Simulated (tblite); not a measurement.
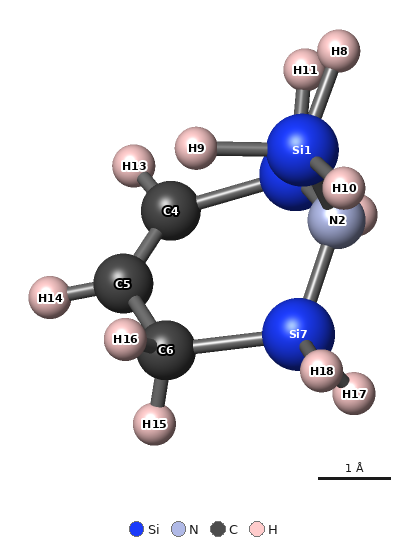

Figure 1. The starting structure (ball-and-stick view, seen at a tilt; atoms are numbered from 1 in the order of the input). Bond lengths as drawn: C–C 1.35 to 1.52 Å, C–H 1.08 to 1.10 Å, C–Si 1.85 to 1.90 Å, H–Si 1.47 to 1.49 Å and N–Si 1.69 to 1.70 Å.

**Run report: C₃H₁₁NSi₃, geometry relaxation**

- system: C₃H₁₁NSi₃
- method: GFN2-xTB geometry optimisation, gas phase (tblite 0.8.0)

### Input
```
{"job": {"xc": "GFN2-xTB", "basis": "xTB", "kind": "relax"}, "charge": 0, "multiplicity": 1}
Si     1.933300    -1.034000     0.327200
N      1.173100     0.072800    -0.716500
Si     0.781500     1.493400     0.107100
C     -0.819100     1.355000     1.016900
C     -1.768000     0.419800     0.809000
C     -1.691800    -0.669600    -0.245600
Si    -0.209600    -0.591800    -1.425700
H      3.156400    -0.424800     0.908200
H      1.018500    -1.457200     1.420700
H      2.336700    -2.229400    -0.434800
H      1.849700     1.922800     1.020200
H      0.616700     2.560900    -0.908200
H     -0.958800     2.097000     1.809200
H     -2.663000     0.432600     1.411500
H     -2.605700    -0.635900    -0.842700
H     -1.674400    -1.633700     0.287600
H     -0.560200     0.271700    -2.572500
H      0.076000    -1.943300    -1.983100
```

The first line tells a small driver script what to run in tblite; the rest is the geometry in Å.

Hardware: 1 CPU thread, shared host.

Run as:
```bash
OMP_NUM_THREADS=1 python <driver script> task.json out
```

### The program's output
```
step      E/eV     max force
  0    -548.53252    2.690
  1    -548.73659    0.964
  2    -548.77727    0.741
  3    -548.80014    0.558
  4    -548.84090    0.683
  5    -548.86157    0.548
  6    -548.87277    0.299
  7    -548.88138    0.278
  8    -548.89273    0.447
  9    -548.90340    0.459
 10    -548.91178    0.251
 11    -548.91806    0.228
 12    -548.92400    0.318
 13    -548.93045    0.298
 14    -548.93611    0.182
 15    -548.94000    0.145
 16    -548.94278    0.144
 17    -548.94528    0.162
 18    -548.94766    0.120
 19    -548.95002    0.136
 20    -548.95245    0.141
 21    -548.95498    0.175
 22    -548.95745    0.161
 23    -548.95963    0.104
 24    -548.96154    0.099
 25    -548.96343    0.121
 26    -548.96549    0.145
 27    -548.96760    0.121
 28    -548.96940    0.086
 29    -548.97078    0.090
 30    -548.97197    0.087
 31    -548.97325    0.093
 32    -548.97476    0.123
 33    -548.97663    0.138
 34    -548.97904    0.145
 35    -548.98209    0.179
 36    -548.98562    0.169
 37    -548.98929    0.152
 38    -548.99247    0.164
 39    -548.99507    0.111
 40    -548.99746    0.122
 41    -548.99976    0.104
 42    -549.00212    0.151
 43    -549.00479    0.153
 44    -549.00779    0.140
 45    -549.01131    0.138
 46    -549.01590    0.155
 47    -549.02205    0.176
 48    -549.02956    0.205
 49    -549.03722    0.212
 50    -549.04340    0.183
 51    -549.04788    0.145
 52    -549.04518    0.414
 53    -549.05326    0.188
 54    -549.05604    0.135
 55    -549.05892    0.097
 56    -549.06398    0.135
 57    -549.06588    0.191
 58    -549.06807    0.134
 59    -549.07242    0.098
 60    -549.07563    0.126
 61    -549.07880    0.178
 62    -549.08020    0.136
 63    -549.08334    0.101
 64    -549.08514    0.091
 65    -549.08707    0.101
 66    -549.08901    0.088
 67    -549.09081    0.078
 68    -549.09214    0.077
 69    -549.09328    0.101
 70    -549.09449    0.096
 71    -549.09586    0.071
 72    -549.09724    0.058
 73    -549.09786    0.079
 74    -549.09881    0.081
 75    -549.09972    0.068
 76    -549.10071    0.073
 77    -549.10171    0.105
 78    -549.10256    0.068
 79    -549.10325    0.077
 80    -549.10384    0.051
 81    -549.10433    0.055
 82    -549.10507    0.054
 83    -549.10561    0.045
 84    -549.10592    0.040
 85    -549.10621    0.044
 86    -549.10659    0.048
 87    -549.10695    0.047
 88    -549.10722    0.034
 89    -549.10740    0.030
 90    -549.10755    0.028
 91    -549.10770    0.033
 92    -549.10786    0.037
 93    -549.10812    0.043
 94    -549.10852    0.050
 95    -549.10915    0.062
 96    -549.10991    0.058
 97    -549.11061    0.068
 98    -549.11126    0.082
 99    -549.11152    0.098
100    -549.11278    0.075
101    -549.11440    0.078
102    -549.11847    0.133
103    -549.12046    0.093
104    -549.12291    0.156
105    -549.12539    0.102
106    -549.12759    0.118
107    -549.12934    0.121
108    -549.13218    0.204
109    -549.13455    0.178
110    -549.13875    0.148
111    -549.14244    0.115
112    -549.14445    0.088
113    -549.14584    0.090
114    -549.14674    0.086
115    -549.14796    0.115
116    -549.14956    0.081
117    -549.15133    0.074
118    -549.15235    0.097
119    -549.15328    0.083
120    -549.15426    0.080
121    -549.15500    0.076
122    -549.15553    0.062
123    -549.15605    0.064
124    -549.15665    0.075
125    -549.15709    0.056
126    -549.15727    0.032
127    -549.15738    0.026
128    -549.15748    0.025
129    -549.15759    0.028
130    -549.15768    0.025
131    -549.15776    0.020
132    -549.15782    0.017
133    -549.15789    0.020
134    -549.15796    0.019
135    -549.15801    0.017
136    -549.15805    0.013
137    -549.15809    0.018
138    -549.15813    0.018
139    -549.15817    0.016
140    -549.15820    0.012
141    -549.15823    0.012
142    -549.15826    0.011
143    -549.15828    0.010
144    -549.15829    0.009
145    -549.15831    0.011
146    -549.15832    0.010
147    -549.15834    0.010
148    -549.15835    0.007
149    -549.15836    0.009
150    -549.15838    0.013
151    -549.15840    0.015
152    -549.15842    0.013
153    -549.15845    0.008
154    -549.15846    0.007
155    -549.15847    0.009
156    -549.15849    0.010
157    -549.15850    0.007
158    -549.15851    0.008
159    -549.15853    0.009
160    -549.15855    0.009
161    -549.15857    0.009
162    -549.15859    0.009
163    -549.15861    0.010
164    -549.15862    0.009
165    -549.15863    0.007
166    -549.15864    0.007
167    -549.15864    0.007
168    -549.15865    0.010
169    -549.15866    0.009
170    -549.15867    0.008
171    -549.15867    0.007
172    -549.15867    0.005
173    -549.15868    0.004
174    -549.15868    0.002
```

### Trajectory as extended XYZ (Å, eV, eV/Å), 12 frames, from step=0 to step=174
```
18
Properties=species:S:1:pos:R:3:forces:R:3 step=0 energy=-548.53252
Si    1.9333   -1.0340    0.3272    1.3110  -1.3430   1.1070
N     1.1731    0.0728   -0.7165    0.9920  -0.5250  -0.2480
Si    0.7815    1.4934    0.1071    0.0200   2.6740   0.2960
C    -0.8191    1.3550    1.0169   -1.1390  -0.6510   0.4580
C    -1.7680    0.4198    0.8090    1.0620   0.5700  -0.3890
C    -1.6918   -0.6696   -0.2456    0.0130   0.2600   0.6270
Si   -0.2096   -0.5918   -1.4257   -1.5040  -0.7910  -1.7870
H     3.1564   -0.4248    0.9082   -0.3890  -0.0810  -0.1940
H     1.0185   -1.4572    1.4207    0.2570   0.0450  -0.1330
H     2.3367   -2.2294   -0.4348   -0.1220   0.2230   0.0280
H     1.8497    1.9228    1.0202   -0.0100  -0.1670  -0.0550
H     0.6167    2.5609   -0.9082    0.0800  -0.1880   0.0040
H    -0.9588    2.0970    1.8092   -0.2050  -0.3290  -0.2340
H    -2.6630    0.4326    1.4115   -0.1980  -0.1180   0.0720
H    -2.6057   -0.6359   -0.8427   -0.0440  -0.1150   0.1740
H    -1.6744   -1.6337    0.2876   -0.1970   0.1900  -0.1420
H    -0.5602    0.2717   -2.5725    0.0810   0.0110   0.1490
H     0.0760   -1.9433   -1.9831   -0.0070   0.3350   0.2660
18
Properties=species:S:1:pos:R:3:forces:R:3 step=15 energy=-548.94000
Si    1.9965   -1.1215    0.3977    0.0670  -0.0210  -0.0060
N     1.0971    0.0077   -0.5669   -0.0220   0.0410   0.0330
Si    0.7577    1.5992    0.0886   -0.0060   0.0420   0.0090
C    -0.8772    1.4062    0.9992    0.0320  -0.0200   0.0060
C    -1.7682    0.4463    0.7663    0.0490  -0.0300   0.0910
C    -1.7255   -0.6297   -0.2725   -0.0160  -0.0020   0.0140
Si   -0.2640   -0.5720   -1.4880    0.0070   0.0030  -0.0270
H     3.1845   -0.4378    0.8850    0.0980   0.0940   0.0180
H     1.2213   -1.6189    1.5393   -0.0270  -0.0370   0.0700
H     2.3593   -2.2370   -0.4635    0.0130  -0.0880  -0.1150
H     1.8717    1.9477    0.9783   -0.1070  -0.0060  -0.0160
H     0.6825    2.5559   -1.0276   -0.0120  -0.0920   0.0410
H    -1.0880    2.0692    1.8309    0.0340   0.0560  -0.0660
H    -2.6370    0.3710    1.4176   -0.0630   0.0440  -0.0150
H    -2.6907   -0.6345   -0.7830    0.0100  -0.0100  -0.0780
H    -1.6772   -1.5852    0.2612   -0.0590  -0.0040   0.0290
H    -0.5185    0.3514   -2.5975    0.0300   0.0190   0.0230
H     0.0669   -1.9117   -1.9766   -0.0290   0.0120  -0.0120
18
Properties=species:S:1:pos:R:3:forces:R:3 step=31 energy=-548.97325
Si    2.0871   -1.1550    0.3871    0.0170   0.0160  -0.0160
N     1.0965   -0.0360   -0.4957   -0.0330  -0.0070   0.0490
Si    0.7404    1.5700    0.1140    0.0400  -0.0120  -0.0330
C    -0.9156    1.4227    0.9847    0.0640   0.0210   0.0280
C    -1.8084    0.4631    0.7684   -0.0420   0.0520  -0.0200
C    -1.7573   -0.6212   -0.2609   -0.0070  -0.0040  -0.0070
Si   -0.2618   -0.5892   -1.4370    0.0270   0.0220  -0.0270
H     3.2656   -0.4091    0.8222    0.0330  -0.0130  -0.0260
H     1.4039   -1.7116    1.5670    0.0100   0.0030  -0.0140
H     2.4053   -2.2384   -0.5427    0.0340   0.0170   0.0040
H     1.7999    1.9801    1.0402   -0.0440  -0.0460  -0.0550
H     0.6726    2.4482   -1.0645    0.0380   0.0120   0.0840
H    -1.1306    2.1320    1.7746   -0.0150   0.0090   0.0050
H    -2.7018    0.4291    1.3882   -0.0550  -0.0090   0.0070
H    -2.6916   -0.5842   -0.8253   -0.0220  -0.0160  -0.0310
H    -1.7801   -1.5763    0.2728   -0.0160  -0.0310   0.0080
H    -0.4535    0.3949   -2.5087   -0.0320  -0.0410  -0.0220
H     0.0207   -1.9127   -1.9961    0.0040   0.0250   0.0670
18
Properties=species:S:1:pos:R:3:forces:R:3 step=47 energy=-549.02205
Si    2.2891   -1.1634    0.2812   -0.0260   0.1160  -0.0940
N     1.0562   -0.1078   -0.3512   -0.0600  -0.1500  -0.0560
Si    0.7209    1.5015    0.2495    0.0480  -0.1560   0.0130
C    -1.0122    1.4541    0.9666    0.0080   0.0900   0.0940
C    -1.9701    0.5772    0.6875    0.0100  -0.1710   0.0410
C    -1.8873   -0.5700   -0.2723    0.1000   0.0050  -0.0380
Si   -0.2889   -0.6597   -1.3122   -0.0320  -0.0310  -0.0850
H     3.4615   -0.3404    0.5722    0.0180   0.0420  -0.0180
H     1.8367   -1.8086    1.5194   -0.0250  -0.0540   0.0140
H     2.6105   -2.1655   -0.7407   -0.0710   0.0660   0.0410
H     1.7582    1.8257    1.2274   -0.0510   0.0050   0.0630
H     0.7826    2.4235   -0.8865    0.0230   0.0870  -0.0720
H    -1.2357    2.2165    1.7032   -0.0620   0.0240   0.0110
H    -2.9253    0.6391    1.2123    0.0730   0.0370  -0.0610
H    -2.7619   -0.5181   -0.9303    0.0820  -0.0580   0.0530
H    -1.9970   -1.5026    0.2971   -0.0590   0.1420  -0.0140
H    -0.4424    0.2315   -2.4756    0.0590  -0.0320   0.0460
H    -0.0038   -2.0267   -1.7591   -0.0360   0.0400   0.0630
18
Properties=species:S:1:pos:R:3:forces:R:3 step=63 energy=-549.08334
Si    2.5037   -1.0471    0.0283   -0.0150  -0.0690   0.0720
N     0.9667   -0.2504   -0.1365    0.0320   0.0100  -0.0530
Si    0.6965    1.3382    0.5390    0.0200   0.0020  -0.0280
C    -1.1162    1.5206    0.9594    0.0280   0.0280  -0.0590
C    -2.1090    0.7507    0.5338    0.0500  -0.0030   0.0360
C    -1.9868   -0.4882   -0.2897   -0.0220   0.0100  -0.0230
Si   -0.3211   -0.8694   -1.1241   -0.0340   0.0380   0.0220
H     3.5506   -0.0269    0.0951   -0.0100  -0.0190  -0.0170
H     2.4890   -1.8511    1.2597    0.0120   0.0470  -0.0320
H     2.6888   -1.9214   -1.1275    0.0080   0.0190  -0.0320
H     1.5392    1.4444    1.7314    0.0010   0.0180   0.0300
H     1.0563    2.3710   -0.4536    0.0410  -0.0480   0.0510
H    -1.3607    2.3751    1.5773   -0.0720   0.0150  -0.0010
H    -3.1328    0.9866    0.8183    0.0060  -0.0020   0.0310
H    -2.7554   -0.4477   -1.0641   -0.0530  -0.0600  -0.0080
H    -2.2663   -1.3253    0.3574   -0.0220  -0.0210  -0.0230
H    -0.2802   -0.2303   -2.4508    0.0080  -0.0090   0.0060
H    -0.1713   -2.3227   -1.2650    0.0220   0.0450   0.0280
18
Properties=species:S:1:pos:R:3:forces:R:3 step=79 energy=-549.10325
Si    2.5549   -0.9331   -0.1628    0.0080  -0.0040  -0.0060
N     0.9535   -0.2524   -0.1215    0.0700  -0.0190   0.0260
Si    0.7015    1.2448    0.7379   -0.0270   0.0120  -0.0220
C    -1.1340    1.5611    0.8952    0.0310   0.0270  -0.0150
C    -2.1333    0.8269    0.4248   -0.0300  -0.0060   0.0130
C    -2.0373   -0.4697   -0.3065    0.0000   0.0320   0.0170
Si   -0.3484   -0.9875   -1.0040    0.0310   0.0110   0.0170
H     3.5271    0.1609   -0.1906   -0.0280  -0.0150   0.0010
H     2.7478   -1.7513    1.0380    0.0130  -0.0020  -0.0020
H     2.6635   -1.7495   -1.3702   -0.0090   0.0040   0.0100
H     1.3227    1.1452    2.0665   -0.0100  -0.0360  -0.0120
H     1.3428    2.3319   -0.0218   -0.0120   0.0020   0.0170
H    -1.3906    2.4645    1.4346   -0.0220   0.0200  -0.0090
H    -3.1574    1.1521    0.5982   -0.0060   0.0140   0.0080
H    -2.7656   -0.4500   -1.1216    0.0190  -0.0360   0.0160
H    -2.3919   -1.2477    0.3772   -0.0070   0.0080  -0.0170
H    -0.2368   -0.5955   -2.4178   -0.0310   0.0020  -0.0160
H    -0.2273   -2.4446   -0.8673    0.0100  -0.0130  -0.0260
18
Properties=species:S:1:pos:R:3:forces:R:3 step=94 energy=-549.10852
Si    2.5712   -0.9006   -0.2213    0.0480  -0.0080   0.0090
N     0.9599   -0.2535   -0.1164    0.0110   0.0230  -0.0030
Si    0.6906    1.2100    0.7958    0.0130   0.0040   0.0480
C    -1.1376    1.5958    0.8524   -0.0080  -0.0130   0.0060
C    -2.1369    0.8567    0.3881    0.0080   0.0070   0.0330
C    -2.0393   -0.4676   -0.2909    0.0000   0.0260   0.0040
Si   -0.3493   -1.0176   -0.9599    0.0040  -0.0260  -0.0060
H     3.5139    0.2174   -0.2724   -0.0200  -0.0080  -0.0110
H     2.8435   -1.7236    0.9614   -0.0130   0.0030  -0.0020
H     2.6462   -1.7104   -1.4358   -0.0060   0.0160   0.0100
H     1.2163    0.9995    2.1552   -0.0210   0.0010  -0.0260
H     1.4160    2.3165    0.1524    0.0040  -0.0050  -0.0080
H    -1.3946    2.5267    1.3453    0.0120  -0.0220  -0.0190
H    -3.1591    1.2038    0.5230   -0.0180   0.0220  -0.0230
H    -2.7466   -0.4693   -1.1237   -0.0290  -0.0310   0.0180
H    -2.4183   -1.2196    0.4082    0.0200   0.0110  -0.0090
H    -0.2637   -0.6884   -2.3915    0.0060   0.0250  -0.0180
H    -0.2209   -2.4695   -0.7815   -0.0100  -0.0240  -0.0030
18
Properties=species:S:1:pos:R:3:forces:R:3 step=110 energy=-549.13875
Si    2.5938   -0.7530   -0.3994   -0.0800  -0.0780   0.0890
N     0.9571   -0.2161   -0.1575   -0.0660   0.0460   0.0400
Si    0.6066    1.0207    1.0327    0.0100  -0.1280   0.0730
C    -1.1125    1.6804    0.7070    0.0240   0.0180  -0.0660
C    -2.0978    0.9691    0.1693   -0.0590  -0.0080   0.0470
C    -2.0157   -0.4855   -0.1531   -0.0180   0.0230   0.0330
Si   -0.3649   -1.0535   -0.9102    0.0170   0.0210   0.0230
H     3.4464    0.4202   -0.5542    0.0300   0.0450   0.0260
H     3.0126   -1.5736    0.7451    0.0230   0.0680  -0.0150
H     2.5902   -1.5727   -1.6033    0.0080  -0.0310  -0.0970
H     0.7131    0.3975    2.3650   -0.0030   0.0540  -0.0030
H     1.5938    2.0908    0.8873    0.0570   0.0330  -0.0120
H    -1.2968    2.7221    0.9478   -0.0150  -0.0940  -0.0350
H    -3.0578    1.4430   -0.0239    0.0210  -0.0440  -0.0230
H    -2.8282   -0.7655   -0.8266    0.0260   0.0470   0.0500
H    -2.1811   -1.0534    0.7700    0.0370   0.0830  -0.0770
H    -0.3162   -0.7694   -2.3496   -0.0380   0.0080  -0.0180
H    -0.2514   -2.4946   -0.6581    0.0250  -0.0640  -0.0360
18
Properties=species:S:1:pos:R:3:forces:R:3 step=126 energy=-549.15727
Si    2.5737   -0.7399   -0.4038    0.0190  -0.0120   0.0020
N     0.9293   -0.2521   -0.1192    0.0040   0.0090  -0.0050
Si    0.5655    0.9593    1.0957    0.0160  -0.0160   0.0110
C    -1.0833    1.7053    0.6241   -0.0110  -0.0010   0.0040
C    -2.0689    0.9793    0.1061   -0.0020  -0.0010  -0.0090
C    -1.9875   -0.4958   -0.0733   -0.0260  -0.0140   0.0120
Si   -0.3834   -1.0412   -0.9372   -0.0010  -0.0030   0.0100
H     3.4036    0.4544   -0.5654   -0.0190   0.0030   0.0020
H     3.0570   -1.5299    0.7333    0.0000   0.0010   0.0050
H     2.5652   -1.5454   -1.6229    0.0100   0.0030  -0.0010
H     0.5255    0.3018    2.4127   -0.0040   0.0020   0.0030
H     1.6303    1.9640    1.0696    0.0140   0.0180  -0.0080
H    -1.2338    2.7684    0.7538    0.0080  -0.0010  -0.0070
H    -2.9941    1.4517   -0.2099    0.0040  -0.0050   0.0040
H    -2.8568   -0.8615   -0.6166   -0.0040   0.0020  -0.0240
H    -2.0088   -0.9732    0.9081    0.0040   0.0060   0.0190
H    -0.3997   -0.6407   -2.3499   -0.0010   0.0120  -0.0100
H    -0.2426   -2.4980   -0.8168   -0.0100  -0.0020  -0.0070
18
Properties=species:S:1:pos:R:3:forces:R:3 step=142 energy=-549.15826
Si    2.5761   -0.7509   -0.3918    0.0050  -0.0010   0.0040
N     0.9300   -0.2622   -0.1166   -0.0020   0.0020   0.0010
Si    0.5726    0.9628    1.0867    0.0050  -0.0090   0.0020
C    -1.0823    1.7002    0.6220    0.0020  -0.0070  -0.0010
C    -2.0715    0.9741    0.1110   -0.0010  -0.0020   0.0000
C    -1.9925   -0.5011   -0.0715   -0.0010  -0.0010   0.0030
Si   -0.3876   -1.0367   -0.9412    0.0030  -0.0030  -0.0010
H     3.3956    0.4513   -0.5458    0.0010  -0.0030  -0.0010
H     3.0529   -1.5375    0.7503    0.0000   0.0000   0.0040
H     2.5873   -1.5557   -1.6111   -0.0070   0.0030   0.0000
H     0.5450    0.3213    2.4117    0.0020   0.0010   0.0020
H     1.6304    1.9756    1.0372    0.0050   0.0020  -0.0020
H    -1.2300    2.7637    0.7503   -0.0100   0.0050  -0.0020
H    -2.9993    1.4464   -0.1964   -0.0030   0.0040  -0.0020
H    -2.8602   -0.8633   -0.6206    0.0010   0.0030   0.0000
H    -2.0166   -0.9800    0.9094    0.0030  -0.0020   0.0020
H    -0.4070   -0.6056   -2.3454   -0.0020   0.0000  -0.0090
H    -0.2516   -2.4961   -0.8500   -0.0010   0.0070  -0.0010
18
Properties=species:S:1:pos:R:3:forces:R:3 step=158 energy=-549.15851
Si    2.5747   -0.7618   -0.3767    0.0030  -0.0040   0.0060
N     0.9294   -0.2594   -0.1224    0.0020  -0.0020   0.0040
Si    0.5779    0.9721    1.0754    0.0020   0.0030   0.0000
C    -1.0871    1.6973    0.6277    0.0000  -0.0020  -0.0020
C    -2.0757    0.9684    0.1197   -0.0020   0.0000   0.0000
C    -1.9912   -0.5051   -0.0735   -0.0030  -0.0010  -0.0010
Si   -0.3879   -1.0267   -0.9542    0.0040  -0.0050  -0.0010
H     3.4075    0.4315   -0.5267    0.0000   0.0020  -0.0040
H     3.0334   -1.5449    0.7756   -0.0030  -0.0010  -0.0030
H     2.5885   -1.5706   -1.5927    0.0000  -0.0050  -0.0050
H     0.5763    0.3432    2.4068   -0.0020   0.0020  -0.0010
H     1.6284    1.9913    0.9992    0.0020   0.0040   0.0040
H    -1.2422    2.7592    0.7623   -0.0010   0.0000   0.0020
H    -3.0076    1.4389   -0.1780   -0.0060  -0.0030   0.0000
H    -2.8588   -0.8663   -0.6233   -0.0030   0.0030   0.0020
H    -2.0105   -0.9923    0.9034    0.0030   0.0030  -0.0010
H    -0.4142   -0.5818   -2.3545    0.0030   0.0020  -0.0010
H    -0.2497   -2.4867   -0.8795    0.0020   0.0060   0.0000
18
Properties=species:S:1:pos:R:3:forces:R:3 step=174 energy=-549.15868
Si    2.5737   -0.7761   -0.3651    0.0000   0.0010  -0.0010
N     0.9311   -0.2583   -0.1233    0.0000  -0.0010   0.0000
Si    0.5808    0.9828    1.0648    0.0010   0.0010  -0.0010
C    -1.0919    1.6971    0.6274    0.0000  -0.0010   0.0000
C    -2.0806    0.9638    0.1261    0.0000   0.0010   0.0010
C    -1.9884   -0.5083   -0.0744    0.0000   0.0010  -0.0010
Si   -0.3861   -1.0155   -0.9650    0.0010  -0.0020  -0.0010
H     3.4170    0.4097   -0.5175    0.0000   0.0000   0.0000
H     3.0173   -1.5578    0.7937    0.0000   0.0000   0.0000
H     2.5891   -1.5917   -1.5770   -0.0010   0.0000   0.0010
H     0.5891    0.3651    2.4013    0.0000  -0.0010   0.0020
H     1.6259    2.0070    0.9757    0.0000   0.0010   0.0010
H    -1.2536    2.7573    0.7690    0.0010  -0.0010  -0.0010
H    -3.0190    1.4290   -0.1598    0.0000  -0.0010  -0.0010
H    -2.8576   -0.8717   -0.6200   -0.0010  -0.0010   0.0000
H    -1.9984   -0.9994    0.9008   -0.0010   0.0000   0.0000
H    -0.4138   -0.5512   -2.3591    0.0010   0.0000   0.0000
H    -0.2434   -2.4754   -0.9095   -0.0010   0.0020  -0.0010
```

### Results in brief

- outcome: converged
- total energy: −549.1587 eV
- wall time: 1.3 s
- peak memory: 0.18 GiB

Hardware: one thread of Arm Neoverse V2. The machine was shared with other jobs.
